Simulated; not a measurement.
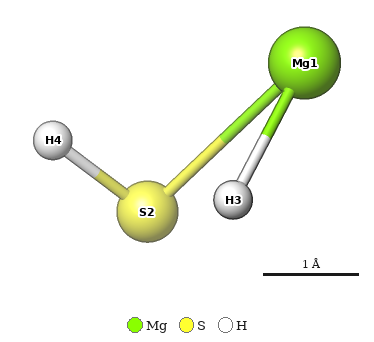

*The starting structure (ball-and-stick view, seen at a tilt; atoms are numbered from 1 in the order of the input). Sticks mark near contacts.*

Bond lengths as drawn: H–Mg 1.83 Å, H–S 1.37 Å and Mg–S 2.49 Å.

## Molecular dynamics of MgH2S (part 1 of 5)

The run: molecular dynamics of MgH2S. Method and program: RKS LDA/def2-mTZVP.

It belongs to a series of runs on one base structure; here: dynamics from the highest image of the converged band. Figures and captions count atoms from 1; the log counts them from 0 in places.

## Output
```
Engine: dft, aarch64-unknown-linux-gnu
Functional definition: SPW92
  exchange = slater_x
  correlation = pw_c
499 factors; their error is unknown
mean field evaluation 1: about -16240.7659 eV, gradient 3.4e1 eV
mean field evaluation 2: about -16211.7841 eV, gradient 9.2e1 eV
mean field evaluation 4: about -16246.1144 eV, gradient 1.1e1 eV
mean field evaluation 8: about -16247.0764 eV, gradient 3.2e-1 eV
mean field evaluation 16: about -16247.0486 eV, gradient 9.2e-4 eV
mean field -16247.04860926 eV, -597.0680237452 hartree, gradient 2.8e-5 eV, S^2 0.000000; 0 other end points of the search recorded, 0 dependent functions left out
the calculation of the forces begins
reference -16247.04864554 eV, -597.0680250785 hartree; 15, 15 occupied and 27, 27 virtual orbitals, 499 factors
md step     0: t =     0.00 fs  T =   100.0 K  F+E_penalty+E_count = -16247.04860926 eV  E_kin = 0.025852 eV  conserved = -16247.02275726 eV  (28 SCF iters)
these checks for a lower state are left out or cut short: starts, cluster_reference, orbital_swaps, neighbouring_geometries, increment
499 factors; their error is unknown
mean field -16247.04834069 eV, -597.0680138755 hartree, gradient 1.3e-5 eV, S^2 0.000000; 0 other end points of the search recorded, 0 dependent functions left out
the calculation of the forces begins
reference -16247.04837698 eV, -597.0680152090 hartree; 15, 15 occupied and 27, 27 virtual orbitals, 499 factors
md step     1: t =     0.50 fs  T =    99.0 K  F+E_penalty+E_count = -16247.04834069 eV  E_kin = 0.025587 eV  conserved = -16247.02275384 eV  (29 SCF iters)
[... from here on the SCF iterations and repeated set-up lines of each step are left out, up to the last step ...]
md step     2: t =     1.00 fs  T =    95.1 K  F+E_penalty+E_count = -16247.04731896 eV  E_kin = 0.024578 eV  conserved = -16247.02274131 eV  (29 SCF iters)
md step     3: t =     1.50 fs  T =    89.0 K  F+E_penalty+E_count = -16247.04573929 eV  E_kin = 0.023016 eV  conserved = -16247.02272290 eV  (29 SCF iters)
md step     4: t =     2.00 fs  T =    82.0 K  F+E_penalty+E_count = -16247.04389120 eV  E_kin = 0.021189 eV  conserved = -16247.02270269 eV  (23 SCF iters)
md step     5: t =     2.50 fs  T =    75.1 K  F+E_penalty+E_count = -16247.04209438 eV  E_kin = 0.019410 eV  conserved = -16247.02268467 eV  (23 SCF iters)
md step     6: t =     3.00 fs  T =    69.5 K  F+E_penalty+E_count = -16247.04063484 eV  E_kin = 0.017963 eV  conserved = -16247.02267208 eV  (22 SCF iters)
md step     7: t =     3.50 fs  T =    65.9 K  F+E_penalty+E_count = -16247.03971234 eV  E_kin = 0.017045 eV  conserved = -16247.02266713 eV  (23 SCF iters)
md step     8: t =     4.00 fs  T =    64.7 K  F+E_penalty+E_count = -16247.03940573 eV  E_kin = 0.016735 eV  conserved = -16247.02267054 eV  (23 SCF iters)
md step     9: t =     4.50 fs  T =    65.7 K  F+E_penalty+E_count = -16247.03966086 eV  E_kin = 0.016979 eV  conserved = -16247.02268163 eV  (23 SCF iters)
md step    10: t =     5.00 fs  T =    68.1 K  F+E_penalty+E_count = -16247.04030151 eV  E_kin = 0.017603 eV  conserved = -16247.02269835 eV  (23 SCF iters)
md step    11: t =     5.50 fs  T =    71.0 K  F+E_penalty+E_count = -16247.04106241 eV  E_kin = 0.018345 eV  conserved = -16247.02271754 eV  (23 SCF iters)
md step    12: t =     6.00 fs  T =    73.1 K  F+E_penalty+E_count = -16247.04164058 eV  E_kin = 0.018905 eV  conserved = -16247.02273526 eV  (29 SCF iters)
md step    13: t =     6.50 fs  T =    73.5 K  F+E_penalty+E_count = -16247.04175779 eV  E_kin = 0.019010 eV  conserved = -16247.02274752 eV  (29 SCF iters)
md step    14: t =     7.00 fs  T =    71.5 K  F+E_penalty+E_count = -16247.04122401 eV  E_kin = 0.018473 eV  conserved = -16247.02275103 eV  (29 SCF iters)
md step    15: t =     7.50 fs  T =    66.7 K  F+E_penalty+E_count = -16247.03998820 eV  E_kin = 0.017244 eV  conserved = -16247.02274420 eV  (29 SCF iters)
md step    16: t =     8.00 fs  T =    59.7 K  F+E_penalty+E_count = -16247.03816248 eV  E_kin = 0.015435 eV  conserved = -16247.02272779 eV  (29 SCF iters)
md step    17: t =     8.50 fs  T =    51.5 K  F+E_penalty+E_count = -16247.03600864 eV  E_kin = 0.013303 eV  conserved = -16247.02270517 eV  (29 SCF iters)
md step    18: t =     9.00 fs  T =    43.3 K  F+E_penalty+E_count = -16247.03388440 eV  E_kin = 0.011203 eV  conserved = -16247.02268171 eV  (22 SCF iters)
md step    19: t =     9.50 fs  T =    36.7 K  F+E_penalty+E_count = -16247.03215889 eV  E_kin = 0.009495 eV  conserved = -16247.02266346 eV  (22 SCF iters)
md step    20: t =    10.00 fs  T =    32.7 K  F+E_penalty+E_count = -16247.03111867 eV  E_kin = 0.008463 eV  conserved = -16247.02265527 eV  (22 SCF iters)
md step    21: t =    10.50 fs  T =    31.8 K  F+E_penalty+E_count = -16247.03089219 eV  E_kin = 0.008233 eV  conserved = -16247.02265929 eV  (29 SCF iters)
md step    22: t =    11.00 fs  T =    33.8 K  F+E_penalty+E_count = -16247.03141676 eV  E_kin = 0.008743 eV  conserved = -16247.02267416 eV  (22 SCF iters)
md step    23: t =    11.50 fs  T =    37.8 K  F+E_penalty+E_count = -16247.03245930 eV  E_kin = 0.009764 eV  conserved = -16247.02269553 eV  (22 SCF iters)
md step    24: t =    12.00 fs  T =    42.4 K  F+E_penalty+E_count = -16247.03368344 eV  E_kin = 0.010966 eV  conserved = -16247.02271751 eV  (22 SCF iters)
md step    25: t =    12.50 fs  T =    46.4 K  F+E_penalty+E_count = -16247.03474127 eV  E_kin = 0.012007 eV  conserved = -16247.02273444 eV  (23 SCF iters)
md step    26: t =    13.00 fs  T =    48.8 K  F+E_penalty+E_count = -16247.03536180 eV  E_kin = 0.012619 eV  conserved = -16247.02274244 eV  (23 SCF iters)
md step    27: t =    13.50 fs  T =    49.0 K  F+E_penalty+E_count = -16247.03541277 eV  E_kin = 0.012673 eV  conserved = -16247.02274015 eV  (29 SCF iters)
md step    28: t =    14.00 fs  T =    47.2 K  F+E_penalty+E_count = -16247.03492368 eV  E_kin = 0.012195 eV  conserved = -16247.02272863 eV  (23 SCF iters)
md step    29: t =    14.50 fs  T =    43.9 K  F+E_penalty+E_count = -16247.03407025 eV  E_kin = 0.011359 eV  conserved = -16247.02271081 eV  (23 SCF iters)
md step    30: t =    15.00 fs  T =    40.4 K  F+E_penalty+E_count = -16247.03312978 eV  E_kin = 0.010439 eV  conserved = -16247.02269050 eV  (23 SCF iters)
md step    31: t =    15.50 fs  T =    37.7 K  F+E_penalty+E_count = -16247.03242088 eV  E_kin = 0.009749 eV  conserved = -16247.02267161 eV  (22 SCF iters)
md step    32: t =    16.00 fs  T =    37.1 K  F+E_penalty+E_count = -16247.03224150 eV  E_kin = 0.009584 eV  conserved = -16247.02265745 eV  (22 SCF iters)
md step    33: t =    16.50 fs  T =    39.3 K  F+E_penalty+E_count = -16247.03281575 eV  E_kin = 0.010166 eV  conserved = -16247.02265013 eV  (22 SCF iters)
md step    34: t =    17.00 fs  T =    44.9 K  F+E_penalty+E_count = -16247.03425804 eV  E_kin = 0.011607 eV  conserved = -16247.02265087 eV  (22 SCF iters)
md step    35: t =    17.50 fs  T =    53.8 K  F+E_penalty+E_count = -16247.03655689 eV  E_kin = 0.013898 eV  conserved = -16247.02265925 eV  (23 SCF iters)
md step    36: t =    18.00 fs  T =    65.4 K  F+E_penalty+E_count = -16247.03958190 eV  E_kin = 0.016909 eV  conserved = -16247.02267323 eV  (23 SCF iters)
md step    37: t =    18.50 fs  T =    79.0 K  F+E_penalty+E_count = -16247.04311307 eV  E_kin = 0.020423 eV  conserved = -16247.02269000 eV  (28 SCF iters)
md step    38: t =    19.00 fs  T =    93.5 K  F+E_penalty+E_count = -16247.04688782 eV  E_kin = 0.024182 eV  conserved = -16247.02270578 eV  (28 SCF iters)
md step    39: t =    19.50 fs  T =   108.1 K  F+E_penalty+E_count = -16247.05066117 eV  E_kin = 0.027945 eV  conserved = -16247.02271665 eV  (28 SCF iters)
md step    40: t =    20.00 fs  T =   122.0 K  F+E_penalty+E_count = -16247.05426859 eV  E_kin = 0.031550 eV  conserved = -16247.02271907 eV  (28 SCF iters)
md step    41: t =    20.50 fs  T =   135.3 K  F+E_penalty+E_count = -16247.05767960 eV  E_kin = 0.034968 eV  conserved = -16247.02271115 eV  (28 SCF iters)
md step    42: t =    21.00 fs  T =   148.3 K  F+E_penalty+E_count = -16247.06102716 eV  E_kin = 0.038334 eV  conserved = -16247.02269316 eV  (28 SCF iters)
md step    43: t =    21.50 fs  T =   162.2 K  F+E_penalty+E_count = -16247.06460180 eV  E_kin = 0.041934 eV  conserved = -16247.02266797 eV  (28 SCF iters)
md step    44: t =    22.00 fs  T =   178.6 K  F+E_penalty+E_count = -16247.06880571 eV  E_kin = 0.046165 eV  conserved = -16247.02264061 eV  (28 SCF iters)
md step    45: t =    22.50 fs  T =   199.0 K  F+E_penalty+E_count = -16247.07407395 eV  E_kin = 0.051457 eV  conserved = -16247.02261702 eV  (46 SCF iters)
md step    46: t =    23.00 fs  T =   225.0 K  F+E_penalty+E_count = -16247.08078185 eV  E_kin = 0.058180 eV  conserved = -16247.02260233 eV  (28 SCF iters)
md step    47: t =    23.50 fs  T =   257.5 K  F+E_penalty+E_count = -16247.08916569 eV  E_kin = 0.066566 eV  conserved = -16247.02259927 eV  (28 SCF iters)
md step    48: t =    24.00 fs  T =   296.6 K  F+E_penalty+E_count = -16247.09928182 eV  E_kin = 0.076675 eV  conserved = -16247.02260709 eV  (27 SCF iters)
md step    49: t =    24.50 fs  T =   341.9 K  F+E_penalty+E_count = -16247.11101822 eV  E_kin = 0.088396 eV  conserved = -16247.02262194 eV  (27 SCF iters)
md step    50: t =    25.00 fs  T =   392.7 K  F+E_penalty+E_count = -16247.12415436 eV  E_kin = 0.101516 eV  conserved = -16247.02263815 eV  (27 SCF iters)
md step    51: t =    25.50 fs  T =   447.9 K  F+E_penalty+E_count = -16247.13844966 eV  E_kin = 0.115800 eV  conserved = -16247.02265003 eV  (27 SCF iters)
md step    52: t =    26.00 fs  T =   507.0 K  F+E_penalty+E_count = -16247.15373293 eV  E_kin = 0.131079 eV  conserved = -16247.02265345 eV  (27 SCF iters)
md step    53: t =    26.50 fs  T =   569.9 K  F+E_penalty+E_count = -16247.16996807 eV  E_kin = 0.147321 eV  conserved = -16247.02264679 eV  (27 SCF iters)
md step    54: t =    27.00 fs  T =   636.9 K  F+E_penalty+E_count = -16247.18728153 eV  E_kin = 0.164651 eV  conserved = -16247.02263094 eV  (27 SCF iters)
md step    55: t =    27.50 fs  T =   709.2 K  F+E_penalty+E_count = -16247.20594969 eV  E_kin = 0.183341 eV  conserved = -16247.02260881 eV  (27 SCF iters)
md step    56: t =    28.00 fs  T =   788.2 K  F+E_penalty+E_count = -16247.22635447 eV  E_kin = 0.203770 eV  conserved = -16247.02258448 eV  (27 SCF iters)
md step    57: t =    28.50 fs  T =   875.6 K  F+E_penalty+E_count = -16247.24892010 eV  E_kin = 0.226358 eV  conserved = -16247.02256221 eV  (26 SCF iters)
md step    58: t =    29.00 fs  T =   972.8 K  F+E_penalty+E_count = -16247.27404554 eV  E_kin = 0.251500 eV  conserved = -16247.02254569 eV  (26 SCF iters)
md step    59: t =    29.50 fs  T =  1081.2 K  F+E_penalty+E_count = -16247.30204429 eV  E_kin = 0.279506 eV  conserved = -16247.02253803 eV  (26 SCF iters)
md step    60: t =    30.00 fs  T =  1201.3 K  F+E_penalty+E_count = -16247.33309812 eV  E_kin = 0.310557 eV  conserved = -16247.02254063 eV  (26 SCF iters)
md step    61: t =    30.50 fs  T =  1333.3 K  F+E_penalty+E_count = -16247.36723240 eV  E_kin = 0.344679 eV  conserved = -16247.02255373 eV  (26 SCF iters)
md step    62: t =    31.00 fs  T =  1476.6 K  F+E_penalty+E_count = -16247.40431297 eV  E_kin = 0.381737 eV  conserved = -16247.02257627 eV  (26 SCF iters)
md step    63: t =    31.50 fs  T =  1630.3 K  F+E_penalty+E_count = -16247.44406525 eV  E_kin = 0.421460 eV  conserved = -16247.02260554 eV  (26 SCF iters)
md step    64: t =    32.00 fs  T =  1792.8 K  F+E_penalty+E_count = -16247.48611470 eV  E_kin = 0.463476 eV  conserved = -16247.02263828 eV  (26 SCF iters)
md step    65: t =    32.50 fs  T =  1962.6 K  F+E_penalty+E_count = -16247.53004054 eV  E_kin = 0.507370 eV  conserved = -16247.02267066 eV  (27 SCF iters)
md step    66: t =    33.00 fs  T =  2138.1 K  F+E_penalty+E_count = -16247.57543666 eV  E_kin = 0.552737 eV  conserved = -16247.02269922 eV  (27 SCF iters)
md step    67: t =    33.50 fs  T =  2318.0 K  F+E_penalty+E_count = -16247.62196678 eV  E_kin = 0.599245 eV  conserved = -16247.02272149 eV  (27 SCF iters)
md step    68: t =    34.00 fs  T =  2501.4 K  F+E_penalty+E_count = -16247.66940183 eV  E_kin = 0.646665 eV  conserved = -16247.02273690 eV  (27 SCF iters)
md step    69: t =    34.50 fs  T =  2687.9 K  F+E_penalty+E_count = -16247.71762683 eV  E_kin = 0.694880 eV  conserved = -16247.02274732 eV  (27 SCF iters)
md step    70: t =    35.00 fs  T =  2877.4 K  F+E_penalty+E_count = -16247.76661059 eV  E_kin = 0.743854 eV  conserved = -16247.02275672 eV  (27 SCF iters)
md step    71: t =    35.50 fs  T =  3069.7 K  F+E_penalty+E_count = -16247.81634314 eV  E_kin = 0.793573 eV  conserved = -16247.02277012 eV  (27 SCF iters)
md step    72: t =    36.00 fs  T =  3264.6 K  F+E_penalty+E_count = -16247.86675641 eV  E_kin = 0.843964 eV  conserved = -16247.02279219 eV  (26 SCF iters)
md step    73: t =    36.50 fs  T =  3461.3 K  F+E_penalty+E_count = -16247.91765178 eV  E_kin = 0.894826 eV  conserved = -16247.02282553 eV  (26 SCF iters)
md step    74: t =    37.00 fs  T =  3658.5 K  F+E_penalty+E_count = -16247.96865981 eV  E_kin = 0.945790 eV  conserved = -16247.02286951 eV  (25 SCF iters)
md step    75: t =    37.50 fs  T =  3854.0 K  F+E_penalty+E_count = -16248.01924914 eV  E_kin = 0.996329 eV  conserved = -16247.02292038 eV  (26 SCF iters)
md step    76: t =    38.00 fs  T =  4045.4 K  F+E_penalty+E_count = -16248.06878365 eV  E_kin = 1.045811 eV  conserved = -16247.02297227 eV  (24 SCF iters)
md step    77: t =    38.50 fs  T =  4230.2 K  F+E_penalty+E_count = -16248.11661186 eV  E_kin = 1.093593 eV  conserved = -16247.02301914 eV  (24 SCF iters)
md step    78: t =    39.00 fs  T =  4406.3 K  F+E_penalty+E_count = -16248.16216180 eV  E_kin = 1.139106 eV  conserved = -16247.02305595 eV  (24 SCF iters)
md step    79: t =    39.50 fs  T =  4571.9 K  F+E_penalty+E_count = -16248.20501774 eV  E_kin = 1.181938 eV  conserved = -16247.02308011 eV  (24 SCF iters)
md step    80: t =    40.00 fs  T =  4726.4 K  F+E_penalty+E_count = -16248.24496071 eV  E_kin = 1.221869 eV  conserved = -16247.02309166 eV  (24 SCF iters)
md step    81: t =    40.50 fs  T =  4869.5 K  F+E_penalty+E_count = -16248.28196800 eV  E_kin = 1.258875 eV  conserved = -16247.02309279 eV  (25 SCF iters)
md step    82: t =    41.00 fs  T =  5001.9 K  F+E_penalty+E_count = -16248.31617924 eV  E_kin = 1.293092 eV  conserved = -16247.02308693 eV  (25 SCF iters)
md step    83: t =    41.50 fs  T =  5124.4 K  F+E_penalty+E_count = -16248.34784071 eV  E_kin = 1.324762 eV  conserved = -16247.02307831 eV  (24 SCF iters)
md step    84: t =    42.00 fs  T =  5238.2 K  F+E_penalty+E_count = -16248.37723883 eV  E_kin = 1.354168 eV  conserved = -16247.02307054 eV  (24 SCF iters)
md step    85: t =    42.50 fs  T =  5344.2 K  F+E_penalty+E_count = -16248.40463969 eV  E_kin = 1.381573 eV  conserved = -16247.02306682 eV  (24 SCF iters)
md step    86: t =    43.00 fs  T =  5443.2 K  F+E_penalty+E_count = -16248.43024080 eV  E_kin = 1.407172 eV  conserved = -16247.02306865 eV  (24 SCF iters)
md step    87: t =    43.50 fs  T =  5535.6 K  F+E_penalty+E_count = -16248.45414271 eV  E_kin = 1.431066 eV  conserved = -16247.02307649 eV  (24 SCF iters)
md step    88: t =    44.00 fs  T =  5621.4 K  F+E_penalty+E_count = -16248.47634141 eV  E_kin = 1.453252 eV  conserved = -16247.02308968 eV  (23 SCF iters)
md step    89: t =    44.50 fs  T =  5700.3 K  F+E_penalty+E_count = -16248.49674193 eV  E_kin = 1.473636 eV  conserved = -16247.02310572 eV  (24 SCF iters)
md step    90: t =    45.00 fs  T =  5771.6 K  F+E_penalty+E_count = -16248.51519455 eV  E_kin = 1.492073 eV  conserved = -16247.02312153 eV  (23 SCF iters)
md step    91: t =    45.50 fs  T =  5834.8 K  F+E_penalty+E_count = -16248.53154567 eV  E_kin = 1.508412 eV  conserved = -16247.02313342 eV  (24 SCF iters)
md step    92: t =    46.00 fs  T =  5889.5 K  F+E_penalty+E_count = -16248.54569646 eV  E_kin = 1.522559 eV  conserved = -16247.02313782 eV  (23 SCF iters)
md step    93: t =    46.50 fs  T =  5935.8 K  F+E_penalty+E_count = -16248.55765859 eV  E_kin = 1.534526 eV  conserved = -16247.02313236 eV  (23 SCF iters)
md step    94: t =    47.00 fs  T =  5974.3 K  F+E_penalty+E_count = -16248.56759246 eV  E_kin = 1.544476 eV  conserved = -16247.02311647 eV  (23 SCF iters)
md step    95: t =    47.50 fs  T =  6006.2 K  F+E_penalty+E_count = -16248.57581532 eV  E_kin = 1.552723 eV  conserved = -16247.02309209 eV  (23 SCF iters)
md step    96: t =    48.00 fs  T =  6033.2 K  F+E_penalty+E_count = -16248.58277080 eV  E_kin = 1.559707 eV  conserved = -16247.02306338 eV  (24 SCF iters)
md step    97: t =    48.50 fs  T =  6057.3 K  F+E_penalty+E_count = -16248.58896210 eV  E_kin = 1.565926 eV  conserved = -16247.02303636 eV  (23 SCF iters)
md step    98: t =    49.00 fs  T =  6080.2 K  F+E_penalty+E_count = -16248.59486059 eV  E_kin = 1.571844 eV  conserved = -16247.02301693 eV  (24 SCF iters)
md step    99: t =    49.50 fs  T =  6103.2 K  F+E_penalty+E_count = -16248.60081513 eV  E_kin = 1.577806 eV  conserved = -16247.02300911 eV  (22 SCF iters)
md step   100: t =    50.00 fs  T =  6127.1 K  F+E_penalty+E_count = -16248.60699049 eV  E_kin = 1.583977 eV  conserved = -16247.02301377 eV  (21 SCF iters)
md step   101: t =    50.50 fs  T =  6151.7 K  F+E_penalty+E_count = -16248.61335361 eV  E_kin = 1.590325 eV  conserved = -16247.02302855 eV  (23 SCF iters)
md step   102: t =    51.00 fs  T =  6176.2 K  F+E_penalty+E_count = -16248.61971093 eV  E_kin = 1.596662 eV  conserved = -16247.02304846 eV  (22 SCF iters)
md step   103: t =    51.50 fs  T =  6199.6 K  F+E_penalty+E_count = -16248.62578485 eV  E_kin = 1.602717 eV  conserved = -16247.02306761 eV  (24 SCF iters)
md step   104: t =    52.00 fs  T =  6220.9 K  F+E_penalty+E_count = -16248.63130444 eV  E_kin = 1.608223 eV  conserved = -16247.02308096 eV  (23 SCF iters)
md step   105: t =    52.50 fs  T =  6239.4 K  F+E_penalty+E_count = -16248.63608335 eV  E_kin = 1.612998 eV  conserved = -16247.02308571 eV  (22 SCF iters)
md step   106: t =    53.00 fs  T =  6254.8 K  F+E_penalty+E_count = -16248.64006461 eV  E_kin = 1.616983 eV  conserved = -16247.02308153 eV  (23 SCF iters)
md step   107: t =    53.50 fs  T =  6267.4 K  F+E_penalty+E_count = -16248.64332625 eV  E_kin = 1.620256 eV  conserved = -16247.02307030 eV  (23 SCF iters)
md step   108: t =    54.00 fs  T =  6278.0 K  F+E_penalty+E_count = -16248.64605196 eV  E_kin = 1.622997 eV  conserved = -16247.02305538 eV  (23 SCF iters)
md step   109: t =    54.50 fs  T =  6287.5 K  F+E_penalty+E_count = -16248.64847811 eV  E_kin = 1.625437 eV  conserved = -16247.02304073 eV  (22 SCF iters)
md step   110: t =    55.00 fs  T =  6296.6 K  F+E_penalty+E_count = -16248.65083075 eV  E_kin = 1.627801 eV  conserved = -16247.02303004 eV  (23 SCF iters)
md step   111: t =    55.50 fs  T =  6306.0 K  F+E_penalty+E_count = -16248.65326604 eV  E_kin = 1.630240 eV  conserved = -16247.02302604 eV  (22 SCF iters)
md step   112: t =    56.00 fs  T =  6315.9 K  F+E_penalty+E_count = -16248.65582487 eV  E_kin = 1.632794 eV  conserved = -16247.02303049 eV  (23 SCF iters)
md step   113: t =    56.50 fs  T =  6325.9 K  F+E_penalty+E_count = -16248.65840567 eV  E_kin = 1.635362 eV  conserved = -16247.02304397 eV  (21 SCF iters)
md step   114: t =    57.00 fs  T =  6334.9 K  F+E_penalty+E_count = -16248.66075902 eV  E_kin = 1.637694 eV  conserved = -16247.02306459 eV  (22 SCF iters)
md step   115: t =    57.50 fs  T =  6341.6 K  F+E_penalty+E_count = -16248.66250947 eV  E_kin = 1.639419 eV  conserved = -16247.02309008 eV  (21 SCF iters)
md step   116: t =    58.00 fs  T =  6344.1 K  F+E_penalty+E_count = -16248.66319467 eV  E_kin = 1.640078 eV  conserved = -16247.02311700 eV  (22 SCF iters)
md step   117: t =    58.50 fs  T =  6340.6 K  F+E_penalty+E_count = -16248.66232189 eV  E_kin = 1.639181 eV  conserved = -16247.02314078 eV  (21 SCF iters)
md step   118: t =    59.00 fs  T =  6329.4 K  F+E_penalty+E_count = -16248.65943843 eV  E_kin = 1.636279 eV  conserved = -16247.02315922 eV  (22 SCF iters)
md step   119: t =    59.50 fs  T =  6309.1 K  F+E_penalty+E_count = -16248.65419146 eV  E_kin = 1.631026 eV  conserved = -16247.02316580 eV  (21 SCF iters)
md step   120: t =    60.00 fs  T =  6278.9 K  F+E_penalty+E_count = -16248.64638037 eV  E_kin = 1.623221 eV  conserved = -16247.02315975 eV  (21 SCF iters)
```

The LDA/def2-mTZVP dynamics run behind this (4 atoms in its input) needed 82 s (wall time) on one thread of Arm Neoverse V2, with a peak memory of 0.082 GiB. The command was `dft run input.yaml --threads 1 --pin off --max-ram 2048MiB --backend cpu --events-out ev --progress --plain --runs-dir out`. The host was shared, and the program was a development build.
